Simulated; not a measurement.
# A two-dimensional sheet of SnPb of the honeycomb type: a line through a two-coordinate scan, part 2 of 2

One line of a two-coordinate grid on a two-dimensional sheet of SnPb of the honeycomb type (2 atoms in the cell): lattice constant a of the sheet (both vectors scaled alike) is varied, at buckling: height of Sn1 above Pb2 = 0.000 Å.

DFT PBE+D3(BJ), scalar-relativistic, plane waves, PAW. Earlier steps stand in the parts before.

### 7 Point (4.843 Å, 0.000 Å)

Input file input.yaml:

```yaml
crystal:
  lattice:
    - [4.843, 0.0, 0.0]
    - [-2.4215, 4.1941610305, 0.0]
    - [0.0, 0.0, 28.0]
  atoms:
    - { symbol: Sn, position: [0.3333333333, 0.6666666667, 0.5] }
    - { symbol: Pb, position: [0.6666666667, 0.3333333333, 0.5] }
  periodic: [true, true, false]
basis:
  ecutwfc: 420
kpoints:
  mp_grid: { grid: [12, 12, 1] }
hamiltonian:
  xc: pbe
  dispersion: d3bj
scf:
  occupations: { method: gaussian, width: 0.1 }
output:
  forces: true
  stress: true
  eigenvalues: true
```

Started as:

```sh
$ dft run input.yaml --threads 1 --pin off --max-ram 3072MiB --backend cpu --events-out ev --progress --plain --runs-dir out
```

Output:

```text
[... 31 lines left out ...]
SCF 1 converged in 6 iterations: F = -17929.444647 eV  dr2 = 4.51e-8
SCF converged after 6 iterations
Free energy (F): -17929.444647 eV
Harris-Foulkes:  -17929.444647 eV  (|F-HF|=1.36e-7)
Internal energy: -17929.436215 eV  (E = F + TS)
E sigma→0 (E₀):  -17929.440431 eV
Entropy (-TS):   -0.008433 eV (-4.216 meV/atom)
Fermi energy:    -4.427303 eV
--- Per-component energies (eV) ---
  E_band       = -548.649939
  E_kinetic    = 476.689414
  E_local      = -24469.191627  (includes V_loc(G=0)·N_el)
  E_nonlocal   = 317.594861
  E_hartree    = 12023.737869
  E_xc         = -600.875618
  E_vxc        = -225.430077  (∫ρ·V_xc dr)
  E_paw        = -14545.294388  (= ΣΔE_a)
  E_vpaw       = -695.802982  (= ΣTr[D̂ρ^β])
  E_aug_tail   = 0.000049  (compensation charges beyond the density's cutoff)
  E_ewald      = 8868.205450
  E_disp       = -0.302226  (pairwise vdW)
  E_smearing   = -0.008433  (= −TS)
  E_closure    = 0.000000  (closes the sum)
  Σ components = -17929.444647   (vs F -17929.444647, Δ=0.00e0)
--- Forces (eV/Å), atoms counted from 1 ---
  atom   1  Sn     0.00000000     0.00000000    -0.00000000
  atom   2  Pb     0.00000000    -0.00000000     0.00000000
  max |Σ_I F_I| component: 7.40e-17 eV/Å
--- 2D stress c σ (N/m, compression-positive) ---
        0.873976       0.000000       0.000000
       -0.000000       0.873976       0.000000
        0.000000       0.000000       0.000000
  P = ½ c Tr σ = 0.8740 N/m
--- Band table (eV; the first three rows and the last of 19) ---
  k-point 0: bands = ["-26.1202", "-26.1202", "-26.0424", "-26.0207", "-26.0207", "-21.6350", "-21.6350", "-21.5347", "-21.4861", "-21.4861", "-14.8036", "-7.3698", "-6.2167", "-5.3486", "-5.3486", "-1.3780", "-1.3780", "-1.1920"]
  k-point 1: bands = ["-26.1215", "-26.1209", "-26.0419", "-26.0208", "-26.0207", "-21.6342", "-21.6317", "-21.5330", "-21.4867", "-21.4860", "-14.7510", "-7.8485", "-6.1583", "-5.4708", "-4.9381", "-1.4778 (-1.4778°)", "-1.1473", "-1.0726"]
  k-point 2: bands = ["-26.1253", "-26.1227", "-26.0404", "-26.0211", "-26.0206", "-21.6324", "-21.6226", "-21.5281", "-21.4885", "-21.4858", "-14.5953", "-8.7434", "-5.9855", "-5.7597", "-4.3435", "-1.4016 (-1.4016°)", "-0.9157", "-0.8444"]
  k-point 18: bands = ["-26.1433", "-26.1307", "-26.0344", "-26.0231", "-26.0192", "-21.6358", "-21.5631", "-21.5080", "-21.4965", "-21.4855", "-13.1959", "-11.7680", "-7.6956", "-4.0359", "-3.9187", "-1.1366", "-0.4279", "0.0650"]
  ° read free of the cell's end (the report's vacuum.weakly_bound_levels)
```

Wall time 41 s (1 thread of Intel Xeon Platinum 8488C (Sapphire Rapids), shared host); peak memory 0.76 GiB.

This gives work function 4.43 eV.

### 8 The run at (4.904 Å, 0.000 Å)

input.yaml, as its differences from that of step 7:

```diff
@@ -2,4 +2,4 @@
   lattice:
-    - [4.843, 0.0, 0.0]
-    - [-2.4215, 4.1941610305, 0.0]
+    - [4.904, 0.0, 0.0]
+    - [-2.452, 4.2469885802, 0.0]
     - [0.0, 0.0, 28.0]
@@ -22 +22,5 @@
   eigenvalues: true
+  write_density: true
+  write_potential: true
+  elf: true
+  volumetric_format: npy
```

Started as:

```sh
$ dft run input.yaml --threads 1 --pin off --max-ram 3072MiB --backend cpu --events-out ev --progress --plain --runs-dir out
```

Output:

```text
[... 31 lines left out ...]
SCF 1 converged in 6 iterations: F = -17929.464580 eV  dr2 = 2.65e-8
WARN: The input density's exchange-correlation potential varies sharply where the density is thin. Do not read a vacuum level from v_tot or v_xc, or from such a field of the output density. On a cell that repeats whose density bears no net charge and no dipole along the vacuum's axis use v_es (v_loc + v_h of the components); under efield.dipole_correction with no amplitude use v_es + v_field, which holds any external_charges[].barrier, or the levels of the report's work_function block, which leave it out; under a non-zero efield.amplitude the vacuum is tilted and has no level; on a cell that repeats and bears such a dipole with no correction it is tilted too, and efield.dipole_correction with no amplitude gives each side of its ramp a level where efield: is served; in a cell that repeats whose density bears a net charge (total_charge, or a fill off its count) it is curved and has none; of a slab under crystal.periodic whose density bears no net charge use v_es, which has a level on each side, short of where the two are joined; of another it falls or rises all the way out and has none; of a slab beside external_charges read slab_vacuum_level instead, which it has where they leave it neutral. The grid or the basis barely resolves most such structure, and the values can differ between equally converged runs; as a rule a tighter scf.convergence.dr2_threshold does not remove it. Where the density itself ripples (under the LDA too) a higher basis.ecutwfc lessens it. The files hold the spikes' plane waves up to the density's cutoff. Files: v_tot and the like, and their columns of v_z.tsv (output.write_potential); v_xc and the like, and their columns of v_comp_z.tsv (output.write_potential_components); where files of the output density stand in their place, no point of their own thin density is over the threshold below, and this is of outcome.potential() and, of a run that writes arrays (npy), the arrays of these names. Measured: with its Gaussian average of σ = 0.25 Å subtracted twice, the exchange-correlation potential is over 0.1 eV at 104 of the grid points where the equally averaged density (valence and model cores) is under 1e-3 e/Å³, and 0.140 eV at the most among them, at an averaged density of 6.3e-9 e/Å³. See output.write_potential in the manual, Limitations
SCF converged after 6 iterations
Free energy (F): -17929.464580 eV
Harris-Foulkes:  -17929.464580 eV  (|F-HF|=1.05e-7)
Internal energy: -17929.456283 eV  (E = F + TS)
E sigma→0 (E₀):  -17929.460431 eV
Entropy (-TS):   -0.008298 eV (-4.149 meV/atom)
Fermi energy:    -4.435060 eV
--- Per-component energies (eV) ---
  E_band       = -546.805760
  E_kinetic    = 475.963785
  E_local      = -23949.589886  (includes V_loc(G=0)·N_el)
  E_nonlocal   = 317.494150
  E_hartree    = 11764.745760
  E_xc         = -600.715968
  E_vxc        = -225.162228  (∫ρ·V_xc dr)
  E_paw        = -14544.815132  (= ΣΔE_a)
  E_vpaw       = -695.017850  (= ΣTr[D̂ρ^β])
  E_aug_tail   = 0.000048  (compensation charges beyond the density's cutoff)
  E_ewald      = 8607.754293
  E_disp       = -0.293331  (pairwise vdW)
  E_smearing   = -0.008298  (= −TS)
  E_closure    = -0.000000  (closes the sum)
  Σ components = -17929.464580   (vs F -17929.464580, Δ=0.00e0)
--- Forces (eV/Å), atoms counted from 1 ---
  atom   1  Sn     0.00000000    -0.00000000     0.00000000
  atom   2  Pb     0.00000000     0.00000000     0.00000000
  max |Σ_I F_I| component: 0.00e0 eV/Å
--- 2D stress c σ (N/m, compression-positive) ---
        0.375756       0.000000       0.000000
        0.000000       0.375756       0.000000
        0.000000       0.000000       0.000000
  P = ½ c Tr σ = 0.3758 N/m
--- Band table (eV; the first three rows and the last of 19) ---
  k-point 0: bands = ["-26.0525", "-26.0525", "-25.9902", "-25.9700", "-25.9700", "-21.5572", "-21.5572", "-21.4795", "-21.4339", "-21.4339", "-14.6272", "-7.5557", "-6.1060", "-5.3255", "-5.3255", "-1.4197", "-1.4197", "-1.1724"]
  k-point 1: bands = ["-26.0536", "-26.0530", "-25.9897", "-25.9701", "-25.9700", "-21.5567", "-21.5544", "-21.4780", "-21.4344", "-21.4338", "-14.5766", "-7.9761", "-6.0498", "-5.4406", "-4.9665", "-1.5103 (-1.5103°)", "-1.1985", "-1.0606"]
  k-point 2: bands = ["-26.0566", "-26.0545", "-25.9885", "-25.9703", "-25.9699", "-21.5553", "-21.5468", "-21.4738", "-21.4360", "-21.4337", "-14.4268", "-8.8018", "-5.8834", "-5.7136", "-4.4098", "-1.4471 (-1.4471°)", "-1.0083", "-0.8378"]
  k-point 18: bands = ["-26.0711", "-26.0611", "-25.9835", "-25.9719", "-25.9688", "-21.5584", "-21.4972", "-21.4567", "-21.4426", "-21.4336", "-13.0982", "-11.6746", "-7.5502", "-4.0102", "-3.8902", "-1.2803", "-0.5915", "0.0759"]
  ° read free of the cell's end (the report's vacuum.weakly_bound_levels)
```

It took 81 s on 1 thread of Intel Xeon Platinum 8488C (Sapphire Rapids), shared host; peak memory 0.79 GiB.

This gives work function 4.44 eV.

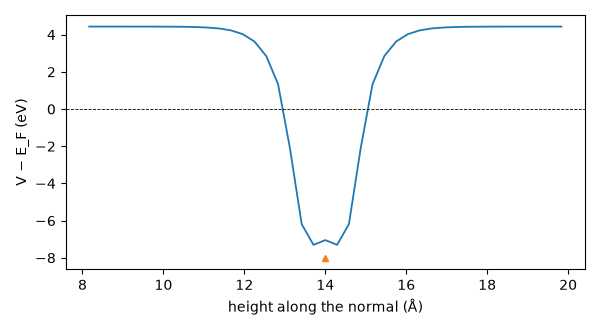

Plane-averaged electrostatic potential energy of an electron across the slab, counted from the Fermi level; triangles mark the atomic planes. The flat parts are the vacuum levels.

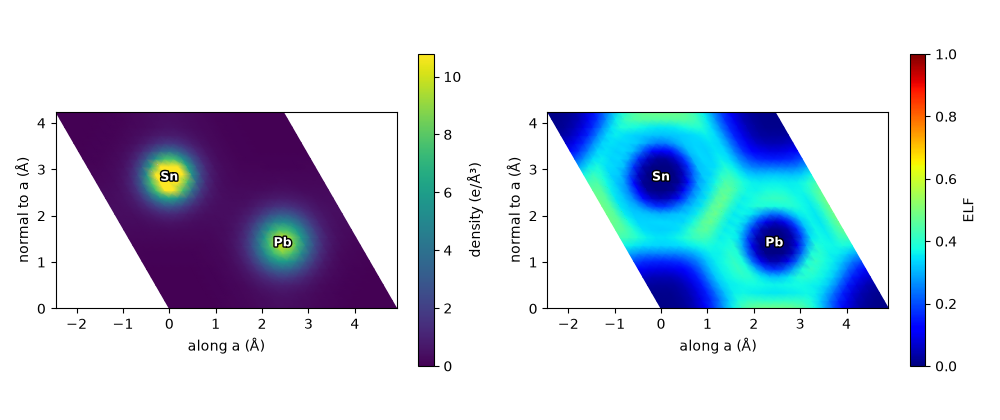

Density (left) and ELF (right) in a lattice plane of the grid's cell (edges 4.90 and 4.90 Å, at 0.500 of the third edge), which holds Sn and Pb. Only atoms in the plane are labelled; the density scale stops at 10.78 e/Å³. Both are smooth fields of the valence electrons: close to the nuclei they are not physical.

Outside the cores ELF peaks at 0.60 beside Sn, off the lines to its neighbours, 1.6 Å from Sn.

### 9 Grid point (4.965 Å, 0.000 Å)

input.yaml, as its differences from that of step 8:

```diff
@@ -2,4 +2,4 @@
   lattice:
-    - [4.904, 0.0, 0.0]
-    - [-2.452, 4.2469885802, 0.0]
+    - [4.965, 0.0, 0.0]
+    - [-2.4825, 4.2998161298, 0.0]
     - [0.0, 0.0, 28.0]
@@ -22,5 +22 @@
   eigenvalues: true
-  write_density: true
-  write_potential: true
-  elf: true
-  volumetric_format: npy
```

Started as:

```sh
$ dft run input.yaml --threads 1 --pin off --max-ram 3072MiB --backend cpu --events-out ev --progress --plain --runs-dir out
```

Output:

```text
Warning: RAYON_NUM_THREADS=1 ignored (pool sized by the plan → 1); use --threads N
[... 9 set-up lines as earlier in the session ...]
Crystal: 2 atoms, lattice volume = 597.760 Å³
Basis set: ecut = 420 eV, 11691 PW (Γ), exchange–correlation on 72×72×384 points (8 copies of the dense FFT grid, shifted against one another)
Bands: 18, of which v1, the nominal top of the filled ones, is band 14 counted from 1 (13 counted from 0)
[... 1 set-up line as earlier in the session ...]
Space group: P-6m2 (ITA 187), of the structure as read, at distance tolerance 8.4e-5 Å
k-points: 19 of 144 (time reversal used)
[... 8 set-up lines as earlier in the session ...]
SCF iter   1: F=—  HF=-17929.479543 eV  |F-HF|=—  |Δ(HF+E_count)|=         —  Δρ=1.58e-3  dr2=3.96e-2  ethr=1.77e-3  ⟨swp⟩=11.7  Hψ=2708  notcnv=0
preconditioner: auto → LDOS  [metal: Δε(μ)=0.069 eV  Ē_g=7.175 eV  σ=0.100 eV  W_gap=0.37  n_scr=56 (ndim 8)  ℏωp=4.3 eV  f_vac=0.813  D(μ)=1.70/eV (n_scr^D=6)  β→1.0]
SCF iter   2: F=—  HF=-17929.467464 eV  |F-HF|=—  |Δ(HF+E_count)|=   1.21e-2  Δρ=5.17e-4  dr2=1.53e-3  ethr=1.41e-4  ⟨swp⟩=3.4  Hψ=807  notcnv=0
SCF iter   3: F=—  HF=-17929.469179 eV  |F-HF|=—  |Δ(HF+E_count)|=   1.72e-3  Δρ=1.17e-4  dr2=2.09e-4  ethr=5.48e-6  ⟨swp⟩=3.1  Hψ=751  notcnv=0
SCF iter   4: F=—  HF=-17929.469192 eV  |F-HF|=—  |Δ(HF+E_count)|=   1.26e-5  Δρ=7.26e-5  dr2=2.34e-5  ethr=7.45e-7  ⟨swp⟩=2.9  Hψ=660  notcnv=0
SCF iter   5: F=—  HF=-17929.469193 eV  |F-HF|=—  |Δ(HF+E_count)|=   1.44e-6  Δρ=1.04e-5  dr2=9.30e-7  ethr=8.34e-8  ⟨swp⟩=3.1  Hψ=809  notcnv=0
SCF iter   6: F=-17929.469195 eV  HF=-17929.469195 eV  |F-HF|=5.45e-8  |Δ(HF+E_count)|=   1.40e-6  Δρ=1.32e-6  dr2=1.49e-8  ethr=3.57e-10  ⟨swp⟩=16.7  Hψ=2433  notcnv=0
SCF 1 converged in 6 iterations: F = -17929.469195 eV  dr2 = 1.49e-8
SCF converged after 6 iterations
Free energy (F): -17929.469195 eV
Harris-Foulkes:  -17929.469195 eV  (|F-HF|=5.45e-8)
Internal energy: -17929.462598 eV  (E = F + TS)
E sigma→0 (E₀):  -17929.465896 eV
Entropy (-TS):   -0.006597 eV (-3.298 meV/atom)
Fermi energy:    -4.447974 eV
--- Per-component energies (eV) ---
  E_band       = -545.380170
  E_kinetic    = 475.255354
  E_local      = -23449.661917  (includes V_loc(G=0)·N_el)
  E_nonlocal   = 317.409189
  E_hartree    = 11515.410759
  E_xc         = -600.534539
  E_vxc        = -224.872408  (∫ρ·V_xc dr)
  E_paw        = -14544.403644  (= ΣΔE_a)
  E_vpaw       = -694.341286  (= ΣTr[D̂ρ^β])
  E_aug_tail   = 0.000048  (compensation charges beyond the density's cutoff)
  E_ewald      = 8357.346884
  E_disp       = -0.284732  (pairwise vdW)
  E_smearing   = -0.006597  (= −TS)
  E_closure    = -0.000000  (closes the sum)
  Σ components = -17929.469195   (vs F -17929.469195, Δ=0.00e0)
--- Forces (eV/Å), atoms counted from 1 ---
  atom   1  Sn    -0.00000000     0.00000000     0.00000000
  atom   2  Pb     0.00000000    -0.00000000     0.00000000
  max |Σ_I F_I| component: 5.55e-17 eV/Å
--- 2D stress c σ (N/m, compression-positive) ---
       -0.086616      -0.000000      -0.000000
       -0.000000      -0.086616       0.000000
        0.000000       0.000000       0.000000
  P = ½ c Tr σ = -0.0866 N/m
--- Band table (eV; the first three rows and the last of 19) ---
  k-point 0: bands = ["-26.0023", "-26.0023", "-25.9525", "-25.9339", "-25.9339", "-21.4984", "-21.4984", "-21.4394", "-21.3967", "-21.3967", "-14.4669", "-7.7396", "-6.0055", "-5.3088", "-5.3088", "-1.4673", "-1.4673", "-1.1554"]
  k-point 1: bands = ["-26.0033", "-26.0028", "-25.9522", "-25.9339", "-25.9339", "-21.4980", "-21.4960", "-21.4381", "-21.3972", "-21.3966", "-14.4182", "-8.1101", "-5.9513", "-5.4173", "-4.9934", "-1.5498 (-1.5498°)", "-1.2552", "-1.0499"]
  k-point 2: bands = ["-26.0058", "-26.0040", "-25.9512", "-25.9341", "-25.9338", "-21.4970", "-21.4896", "-21.4345", "-21.3984", "-21.3965", "-14.2744", "-8.8701", "-5.7911", "-5.6756", "-4.4744", "-1.4980 (-1.4980°)", "-1.1031", "-0.8322"]
  k-point 18: bands = ["-26.0173", "-26.0094", "-25.9470", "-25.9354", "-25.9330", "-21.4997", "-21.4482", "-21.4200", "-21.4039", "-21.3966", "-13.0145", "-11.5937", "-7.4190", "-3.9907", "-3.8684", "-1.4256", "-0.7563", "0.0823"]
  ° read free of the cell's end (the report's vacuum.weakly_bound_levels)
```

It took 32 s on 1 thread of Intel Xeon Platinum 8488C (Sapphire Rapids), shared host; peak memory 0.79 GiB.

This gives work function 4.45 eV.

### 10 Results

The summary covers parts 1 to 2.

| lattice constant a of the sheet (both vectors scaled alike) (Å) | step | energy (meV/atom) | slope (meV/atom per Å) | work function of the top face (eV) |
| --- | --- | --- | --- | --- |
| 4.536 | 3 | 248 | −1431 | 4.385 |
| 4.597 | 4 | 169 | −1155 | 4.427 |
| 4.658 | 5 | 107 | −879 | 4.431 |
| 4.720 | – | 61 | −609 | 4.427 |
| 4.781 | 6 | 31 | −387 | 4.425 |
| 4.843 | 7 | 12 | −229 | 4.427 |
| 4.904 | 8 | 2.3 | −100 | 4.435 |
| 4.965 | 9 | 0 | 23 | 4.448 |

Energies count from the lowest point of the line. Rows without a step come from runs not printed here or follow by symmetry. Slopes come from the forces (and the stress, where the cell changes), not from differences of energies.

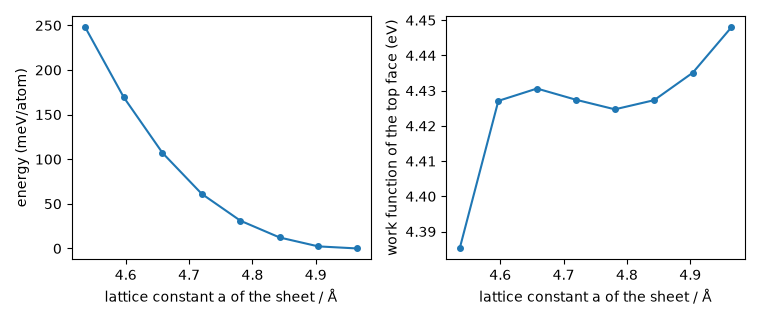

Energy and work function of the top face along the line.

What this shows: The lowest point computed is at the end of the line, 4.965 Å, but the slope there points inward, so the minimum lies between it and the next point. The highest point computed, at 4.536 Å, lies 248 meV/atom above the lowest. This is one cut through a surface in two coordinates; the map's lowest point lies off it. The gap on the mesh closes on part of the grid. The runs treat Pb without spin-orbit coupling.
